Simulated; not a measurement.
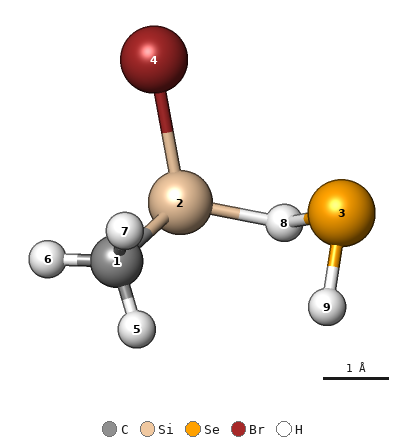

Fig. 1: The starting structure (ball-and-stick view, seen at a tilt; atoms are numbered from 1 in the order of the input). Bond lengths as drawn: Br–Si 2.29 Å, C–H 1.11 Å, C–Si 1.91 Å, H–Se 1.49 to 1.80 Å and H–Si 1.66 Å.

Molecular dynamics of CH$_{5}$BrSeSi (part 1 of 3)

CH$_{5}$BrSeSi, computed with RKS BLYP-D4/def2-SVP.

It belongs to a series of runs on one base structure; here: dynamics from the highest image of the converged band. Figures and captions count atoms from 1; the log counts them from 0 in places.

The input
```yaml
crystal:
  periodic: [false, false, false]
  atoms:
    - { symbol: C, position_ang: [-0.738481, 0.781915, -0.67502] }
    - { symbol: Si, position_ang: [-0.664831, -0.888653, 0.248529] }
    - { symbol: Se, position_ang: [2.044753, -0.555315, 1.146518] }
    - { symbol: Br, position_ang: [-0.289505, -2.475283, -1.356313] }
    - { symbol: H, position_ang: [-0.699022, 1.621399, 0.049132] }
    - { symbol: H, position_ang: [-1.703274, 0.840109, -1.222137] }
    - { symbol: H, position_ang: [0.088365, 0.884301, -1.40408] }
    - { symbol: H, position_ang: [0.362236, -1.054942, 1.539942] }
    - { symbol: H, position_ang: [1.688359, 0.800168, 1.656329] }
basis:
  gaussian: { orbitals: def2-SVP }
hamiltonian:
  xc: blyp
  dispersion: d4
md:
  timestep: 0.5
  n_steps: 200
  ensemble: nve
  temperature: 100.0
  initial_velocities: maxwell_boltzmann
  seed: 8634
```

Command:
```bash
dft run input.yaml --threads 2 --pin off --max-ram 3072MiB --backend cpu --events-out ev --progress --plain --runs-dir out
```

The program's output
```
Engine: dft, x86_64-unknown-linux-gnu
Functional definition: BLYP
  parameter beta = 0.0042
  parameter a = 0.04918
  parameter b = 0.132
  parameter c = 0.2533
  parameter d = 0.349
  exchange = b88_x(beta = beta)
  correlation = lyp_c(a = a, b = b, c = c, d = d)
1335 factors; their error is unknown
mean field evaluation 1: about -144365.5965 eV, gradient 5.5e1 eV
mean field evaluation 2: about -144349.5477 eV, gradient 8.4e1 eV
mean field evaluation 4: about -144371.3852 eV, gradient 2.0e1 eV
mean field evaluation 8: about -144373.1994 eV, gradient 1.6e-1 eV
mean field evaluation 16: about -144373.0173 eV, gradient 2.5e-3 eV
mean field -144373.01734126 eV, -5305.6105277453 hartree, gradient 1.0e-5 eV, S^2 0.000000; 0 other end points of the search recorded, 0 dependent functions left out
the calculation of the forces begins
reference -144373.01768353 eV, -5305.6105403237 hartree; 47, 47 occupied and 74, 74 virtual orbitals, 1335 factors
md step     0: t =     0.00 fs  T =   100.0 K  F+E_penalty+E_count = -144373.58179452 eV  E_kin = 0.090482 eV  conserved = -144373.49131252 eV  (31 SCF iters)
these checks for a lower state are left out or cut short: starts, cluster_reference, orbital_swaps, neighbouring_geometries, increment
1335 factors; their error is unknown
mean field -144373.01601361 eV, -5305.6104789551 hartree, gradient 2.5e-5 eV, S^2 0.000000; 0 other end points of the search recorded, 0 dependent functions left out
the calculation of the forces begins
reference -144373.01635589 eV, -5305.6104915335 hartree; 47, 47 occupied and 74, 74 virtual orbitals, 1335 factors
md step     1: t =     0.50 fs  T =    98.4 K  F+E_penalty+E_count = -144373.58032873 eV  E_kin = 0.089040 eV  conserved = -144373.49128855 eV  (32 SCF iters)
[... from here on the SCF iterations and repeated set-up lines of each step are left out, up to the last step ...]
md step     2: t =     1.00 fs  T =    94.0 K  F+E_penalty+E_count = -144373.57627404 eV  E_kin = 0.085043 eV  conserved = -144373.49123057 eV  (32 SCF iters)
md step     3: t =     1.50 fs  T =    87.7 K  F+E_penalty+E_count = -144373.57053260 eV  E_kin = 0.079377 eV  conserved = -144373.49115515 eV  (32 SCF iters)
md step     4: t =     2.00 fs  T =    80.9 K  F+E_penalty+E_count = -144373.56428743 eV  E_kin = 0.073206 eV  conserved = -144373.49108137 eV  (32 SCF iters)
md step     5: t =     2.50 fs  T =    74.8 K  F+E_penalty+E_count = -144373.55870173 eV  E_kin = 0.067676 eV  conserved = -144373.49102596 eV  (24 SCF iters)
md step     6: t =     3.00 fs  T =    70.3 K  F+E_penalty+E_count = -144373.55465189 eV  E_kin = 0.063652 eV  conserved = -144373.49100015 eV  (24 SCF iters)
md step     7: t =     3.50 fs  T =    68.0 K  F+E_penalty+E_count = -144373.55254765 eV  E_kin = 0.061540 eV  conserved = -144373.49100781 eV  (24 SCF iters)
md step     8: t =     4.00 fs  T =    67.7 K  F+E_penalty+E_count = -144373.55227021 eV  E_kin = 0.061225 eV  conserved = -144373.49104521 eV  (24 SCF iters)
md step     9: t =     4.50 fs  T =    68.7 K  F+E_penalty+E_count = -144373.55323584 eV  E_kin = 0.062135 eV  conserved = -144373.49110069 eV  (32 SCF iters)
md step    10: t =     5.00 fs  T =    70.1 K  F+E_penalty+E_count = -144373.55457627 eV  E_kin = 0.063419 eV  conserved = -144373.49115757 eV  (32 SCF iters)
md step    11: t =     5.50 fs  T =    71.0 K  F+E_penalty+E_count = -144373.55540011 eV  E_kin = 0.064201 eV  conserved = -144373.49119927 eV  (32 SCF iters)
md step    12: t =     6.00 fs  T =    70.6 K  F+E_penalty+E_count = -144373.55507093 eV  E_kin = 0.063860 eV  conserved = -144373.49121053 eV  (32 SCF iters)
md step    13: t =     6.50 fs  T =    68.8 K  F+E_penalty+E_count = -144373.55343511 eV  E_kin = 0.062250 eV  conserved = -144373.49118515 eV  (32 SCF iters)
md step    14: t =     7.00 fs  T =    66.1 K  F+E_penalty+E_count = -144373.55090976 eV  E_kin = 0.059780 eV  conserved = -144373.49112947 eV  (31 SCF iters)
md step    15: t =     7.50 fs  T =    63.3 K  F+E_penalty+E_count = -144373.54837947 eV  E_kin = 0.057318 eV  conserved = -144373.49106162 eV  (32 SCF iters)
md step    16: t =     8.00 fs  T =    61.8 K  F+E_penalty+E_count = -144373.54691056 eV  E_kin = 0.055904 eV  conserved = -144373.49100623 eV  (32 SCF iters)
md step    17: t =     8.50 fs  T =    62.3 K  F+E_penalty+E_count = -144373.54736805 eV  E_kin = 0.056383 eV  conserved = -144373.49098525 eV  (24 SCF iters)
md step    18: t =     9.00 fs  T =    65.3 K  F+E_penalty+E_count = -144373.55007802 eV  E_kin = 0.059069 eV  conserved = -144373.49100926 eV  (24 SCF iters)
md step    19: t =     9.50 fs  T =    70.3 K  F+E_penalty+E_count = -144373.55467124 eV  E_kin = 0.063600 eV  conserved = -144373.49107097 eV  (25 SCF iters)
md step    20: t =    10.00 fs  T =    76.3 K  F+E_penalty+E_count = -144373.56018249 eV  E_kin = 0.069031 eV  conserved = -144373.49115106 eV  (25 SCF iters)
md step    21: t =    10.50 fs  T =    81.9 K  F+E_penalty+E_count = -144373.56535454 eV  E_kin = 0.074130 eV  conserved = -144373.49122434 eV  (31 SCF iters)
md step    22: t =    11.00 fs  T =    85.9 K  F+E_penalty+E_count = -144373.56902979 eV  E_kin = 0.077760 eV  conserved = -144373.49126969 eV  (32 SCF iters)
md step    23: t =    11.50 fs  T =    87.5 K  F+E_penalty+E_count = -144373.57048163 eV  E_kin = 0.079205 eV  conserved = -144373.49127664 eV  (32 SCF iters)
md step    24: t =    12.00 fs  T =    86.6 K  F+E_penalty+E_count = -144373.56958359 eV  E_kin = 0.078337 eV  conserved = -144373.49124685 eV  (32 SCF iters)
md step    25: t =    12.50 fs  T =    83.5 K  F+E_penalty+E_count = -144373.56678840 eV  E_kin = 0.075597 eV  conserved = -144373.49119180 eV  (32 SCF iters)
md step    26: t =    13.00 fs  T =    79.4 K  F+E_penalty+E_count = -144373.56295230 eV  E_kin = 0.071824 eV  conserved = -144373.49112796 eV  (32 SCF iters)
md step    27: t =    13.50 fs  T =    75.2 K  F+E_penalty+E_count = -144373.55907657 eV  E_kin = 0.068005 eV  conserved = -144373.49107206 eV  (32 SCF iters)
md step    28: t =    14.00 fs  T =    71.8 K  F+E_penalty+E_count = -144373.55604178 eV  E_kin = 0.065004 eV  conserved = -144373.49103731 eV  (32 SCF iters)
md step    29: t =    14.50 fs  T =    70.0 K  F+E_penalty+E_count = -144373.55439669 eV  E_kin = 0.063366 eV  conserved = -144373.49103092 eV  (32 SCF iters)
md step    30: t =    15.00 fs  T =    69.8 K  F+E_penalty+E_count = -144373.55424234 eV  E_kin = 0.063189 eV  conserved = -144373.49105315 eV  (32 SCF iters)
md step    31: t =    15.50 fs  T =    70.9 K  F+E_penalty+E_count = -144373.55523031 eV  E_kin = 0.064134 eV  conserved = -144373.49109672 eV  (32 SCF iters)
md step    32: t =    16.00 fs  T =    72.4 K  F+E_penalty+E_count = -144373.55667770 eV  E_kin = 0.065529 eV  conserved = -144373.49114861 eV  (31 SCF iters)
md step    33: t =    16.50 fs  T =    73.6 K  F+E_penalty+E_count = -144373.55777677 eV  E_kin = 0.066585 eV  conserved = -144373.49119226 eV  (32 SCF iters)
md step    34: t =    17.00 fs  T =    73.7 K  F+E_penalty+E_count = -144373.55785797 eV  E_kin = 0.066646 eV  conserved = -144373.49121164 eV  (32 SCF iters)
md step    35: t =    17.50 fs  T =    72.3 K  F+E_penalty+E_count = -144373.55663955 eV  E_kin = 0.065443 eV  conserved = -144373.49119662 eV  (32 SCF iters)
md step    36: t =    18.00 fs  T =    69.9 K  F+E_penalty+E_count = -144373.55438237 eV  E_kin = 0.063235 eV  conserved = -144373.49114743 eV  (32 SCF iters)
md step    37: t =    18.50 fs  T =    67.2 K  F+E_penalty+E_count = -144373.55187835 eV  E_kin = 0.060801 eV  conserved = -144373.49107700 eV  (31 SCF iters)
md step    38: t =    19.00 fs  T =    65.5 K  F+E_penalty+E_count = -144373.55024297 eV  E_kin = 0.059235 eV  conserved = -144373.49100840 eV  (31 SCF iters)
md step    39: t =    19.50 fs  T =    65.9 K  F+E_penalty+E_count = -144373.55055475 eV  E_kin = 0.059588 eV  conserved = -144373.49096670 eV  (31 SCF iters)
md step    40: t =    20.00 fs  T =    69.1 K  F+E_penalty+E_count = -144373.55346292 eV  E_kin = 0.062493 eV  conserved = -144373.49097024 eV  (31 SCF iters)
md step    41: t =    20.50 fs  T =    75.0 K  F+E_penalty+E_count = -144373.55891157 eV  E_kin = 0.067890 eV  conserved = -144373.49102130 eV  (30 SCF iters)
md step    42: t =    21.00 fs  T =    82.9 K  F+E_penalty+E_count = -144373.56610298 eV  E_kin = 0.074998 eV  conserved = -144373.49110524 eV  (31 SCF iters)
md step    43: t =    21.50 fs  T =    91.2 K  F+E_penalty+E_count = -144373.57372042 eV  E_kin = 0.082523 eV  conserved = -144373.49119715 eV  (31 SCF iters)
md step    44: t =    22.00 fs  T =    98.4 K  F+E_penalty+E_count = -144373.58032118 eV  E_kin = 0.089051 eV  conserved = -144373.49126987 eV  (31 SCF iters)
md step    45: t =    22.50 fs  T =   103.3 K  F+E_penalty+E_count = -144373.58475613 eV  E_kin = 0.093452 eV  conserved = -144373.49130456 eV  (31 SCF iters)
md step    46: t =    23.00 fs  T =   105.2 K  F+E_penalty+E_count = -144373.58646810 eV  E_kin = 0.095173 eV  conserved = -144373.49129509 eV  (31 SCF iters)
md step    47: t =    23.50 fs  T =   104.3 K  F+E_penalty+E_count = -144373.58559182 eV  E_kin = 0.094343 eV  conserved = -144373.49124848 eV  (31 SCF iters)
md step    48: t =    24.00 fs  T =   101.3 K  F+E_penalty+E_count = -144373.58285128 eV  E_kin = 0.091671 eV  conserved = -144373.49118049 eV  (31 SCF iters)
md step    49: t =    24.50 fs  T =    97.5 K  F+E_penalty+E_count = -144373.57931408 eV  E_kin = 0.088203 eV  conserved = -144373.49111060 eV  (31 SCF iters)
md step    50: t =    25.00 fs  T =    94.0 K  F+E_penalty+E_count = -144373.57608535 eV  E_kin = 0.085029 eV  conserved = -144373.49105658 eV  (31 SCF iters)
md step    51: t =    25.50 fs  T =    91.7 K  F+E_penalty+E_count = -144373.57402374 eV  E_kin = 0.082993 eV  conserved = -144373.49103089 eV  (31 SCF iters)
md step    52: t =    26.00 fs  T =    91.2 K  F+E_penalty+E_count = -144373.57354098 eV  E_kin = 0.082502 eV  conserved = -144373.49103860 eV  (31 SCF iters)
md step    53: t =    26.50 fs  T =    92.2 K  F+E_penalty+E_count = -144373.57452159 eV  E_kin = 0.083445 eV  conserved = -144373.49107632 eV  (31 SCF iters)
md step    54: t =    27.00 fs  T =    94.2 K  F+E_penalty+E_count = -144373.57637655 eV  E_kin = 0.085243 eV  conserved = -144373.49113306 eV  (31 SCF iters)
md step    55: t =    27.50 fs  T =    96.2 K  F+E_penalty+E_count = -144373.57821913 eV  E_kin = 0.087027 eV  conserved = -144373.49119166 eV  (31 SCF iters)
md step    56: t =    28.00 fs  T =    97.1 K  F+E_penalty+E_count = -144373.57913238 eV  E_kin = 0.087898 eV  conserved = -144373.49123443 eV  (31 SCF iters)
md step    57: t =    28.50 fs  T =    96.4 K  F+E_penalty+E_count = -144373.57846211 eV  E_kin = 0.087217 eV  conserved = -144373.49124507 eV  (31 SCF iters)
md step    58: t =    29.00 fs  T =    93.8 K  F+E_penalty+E_count = -144373.57606625 eV  E_kin = 0.084851 eV  conserved = -144373.49121542 eV  (31 SCF iters)
md step    59: t =    29.50 fs  T =    89.8 K  F+E_penalty+E_count = -144373.57243162 eV  E_kin = 0.081281 eV  conserved = -144373.49115051 eV  (31 SCF iters)
md step    60: t =    30.00 fs  T =    85.7 K  F+E_penalty+E_count = -144373.56859453 eV  E_kin = 0.077527 eV  conserved = -144373.49106762 eV  (31 SCF iters)
md step    61: t =    30.50 fs  T =    82.7 K  F+E_penalty+E_count = -144373.56586429 eV  E_kin = 0.074872 eV  conserved = -144373.49099274 eV  (32 SCF iters)
md step    62: t =    31.00 fs  T =    82.3 K  F+E_penalty+E_count = -144373.56541773 eV  E_kin = 0.074466 eV  conserved = -144373.49095137 eV  (31 SCF iters)
md step    63: t =    31.50 fs  T =    85.0 K  F+E_penalty+E_count = -144373.56790291 eV  E_kin = 0.076944 eV  conserved = -144373.49095889 eV  (31 SCF iters)
md step    64: t =    32.00 fs  T =    90.8 K  F+E_penalty+E_count = -144373.57320153 eV  E_kin = 0.082187 eV  conserved = -144373.49101429 eV  (31 SCF iters)
md step    65: t =    32.50 fs  T =    98.7 K  F+E_penalty+E_count = -144373.58044427 eV  E_kin = 0.089344 eV  conserved = -144373.49110066 eV  (31 SCF iters)
md step    66: t =    33.00 fs  T =   107.3 K  F+E_penalty+E_count = -144373.58827181 eV  E_kin = 0.097080 eV  conserved = -144373.49119213 eV  (31 SCF iters)
md step    67: t =    33.50 fs  T =   114.9 K  F+E_penalty+E_count = -144373.59523694 eV  E_kin = 0.103973 eV  conserved = -144373.49126356 eV  (31 SCF iters)
md step    68: t =    34.00 fs  T =   120.4 K  F+E_penalty+E_count = -144373.60019984 eV  E_kin = 0.108902 eV  conserved = -144373.49129818 eV  (31 SCF iters)
md step    69: t =    34.50 fs  T =   123.0 K  F+E_penalty+E_count = -144373.60259267 eV  E_kin = 0.111301 eV  conserved = -144373.49129187 eV  (31 SCF iters)
md step    70: t =    35.00 fs  T =   122.9 K  F+E_penalty+E_count = -144373.60249149 eV  E_kin = 0.111240 eV  conserved = -144373.49125170 eV  (31 SCF iters)
md step    71: t =    35.50 fs  T =   120.8 K  F+E_penalty+E_count = -144373.60050919 eV  E_kin = 0.109317 eV  conserved = -144373.49119266 eV  (31 SCF iters)
md step    72: t =    36.00 fs  T =   117.6 K  F+E_penalty+E_count = -144373.59756617 eV  E_kin = 0.106434 eV  conserved = -144373.49113182 eV  (31 SCF iters)
md step    73: t =    36.50 fs  T =   114.4 K  F+E_penalty+E_count = -144373.59461863 eV  E_kin = 0.103534 eV  conserved = -144373.49108441 eV  (31 SCF iters)
md step    74: t =    37.00 fs  T =   112.0 K  F+E_penalty+E_count = -144373.59241295 eV  E_kin = 0.101352 eV  conserved = -144373.49106133 eV  (31 SCF iters)
md step    75: t =    37.50 fs  T =   110.8 K  F+E_penalty+E_count = -144373.59131513 eV  E_kin = 0.100249 eV  conserved = -144373.49106626 eV  (31 SCF iters)
md step    76: t =    38.00 fs  T =   110.7 K  F+E_penalty+E_count = -144373.59124861 eV  E_kin = 0.100153 eV  conserved = -144373.49109594 eV  (31 SCF iters)
md step    77: t =    38.50 fs  T =   111.2 K  F+E_penalty+E_count = -144373.59174692 eV  E_kin = 0.100606 eV  conserved = -144373.49114047 eV  (31 SCF iters)
md step    78: t =    39.00 fs  T =   111.5 K  F+E_penalty+E_count = -144373.59211298 eV  E_kin = 0.100928 eV  conserved = -144373.49118533 eV  (31 SCF iters)
md step    79: t =    39.50 fs  T =   111.0 K  F+E_penalty+E_count = -144373.59165296 eV  E_kin = 0.100439 eV  conserved = -144373.49121422 eV  (31 SCF iters)
md step    80: t =    40.00 fs  T =   109.1 K  F+E_penalty+E_count = -144373.58993122 eV  E_kin = 0.098717 eV  conserved = -144373.49121401 eV  (31 SCF iters)
md step    81: t =    40.50 fs  T =   105.9 K  F+E_penalty+E_count = -144373.58697183 eV  E_kin = 0.095792 eV  conserved = -144373.49117997 eV  (31 SCF iters)
md step    82: t =    41.00 fs  T =   101.9 K  F+E_penalty+E_count = -144373.58332957 eV  E_kin = 0.092211 eV  conserved = -144373.49111871 eV  (32 SCF iters)
md step    83: t =    41.50 fs  T =    98.3 K  F+E_penalty+E_count = -144373.57998119 eV  E_kin = 0.088933 eV  conserved = -144373.49104781 eV  (31 SCF iters)
md step    84: t =    42.00 fs  T =    96.2 K  F+E_penalty+E_count = -144373.57804535 eV  E_kin = 0.087054 eV  conserved = -144373.49099138 eV  (31 SCF iters)
md step    85: t =    42.50 fs  T =    96.6 K  F+E_penalty+E_count = -144373.57840982 eV  E_kin = 0.087439 eV  conserved = -144373.49097055 eV  (31 SCF iters)
md step    86: t =    43.00 fs  T =    99.9 K  F+E_penalty+E_count = -144373.58140305 eV  E_kin = 0.090408 eV  conserved = -144373.49099544 eV  (31 SCF iters)
md step    87: t =    43.50 fs  T =   105.6 K  F+E_penalty+E_count = -144373.58663964 eV  E_kin = 0.095580 eV  conserved = -144373.49105994 eV  (31 SCF iters)
md step    88: t =    44.00 fs  T =   112.7 K  F+E_penalty+E_count = -144373.59311203 eV  E_kin = 0.101967 eV  conserved = -144373.49114502 eV  (31 SCF iters)
md step    89: t =    44.50 fs  T =   119.7 K  F+E_penalty+E_count = -144373.59949207 eV  E_kin = 0.108268 eV  conserved = -144373.49122454 eV  (31 SCF iters)
md step    90: t =    45.00 fs  T =   125.2 K  F+E_penalty+E_count = -144373.60453405 eV  E_kin = 0.113259 eV  conserved = -144373.49127545 eV  (31 SCF iters)
md step    91: t =    45.50 fs  T =   128.4 K  F+E_penalty+E_count = -144373.60743293 eV  E_kin = 0.116148 eV  conserved = -144373.49128536 eV  (31 SCF iters)
md step    92: t =    46.00 fs  T =   129.1 K  F+E_penalty+E_count = -144373.60802529 eV  E_kin = 0.116771 eV  conserved = -144373.49125439 eV  (31 SCF iters)
```

The BLYP-D4/def2-SVP dynamics run behind this (9 atoms in its input) took 6.2 min (wall time) on 2 threads of Intel Xeon Platinum 8488C (Sapphire Rapids), with a peak memory of 0.19 GiB. The host was shared with other jobs. The program was a development build.
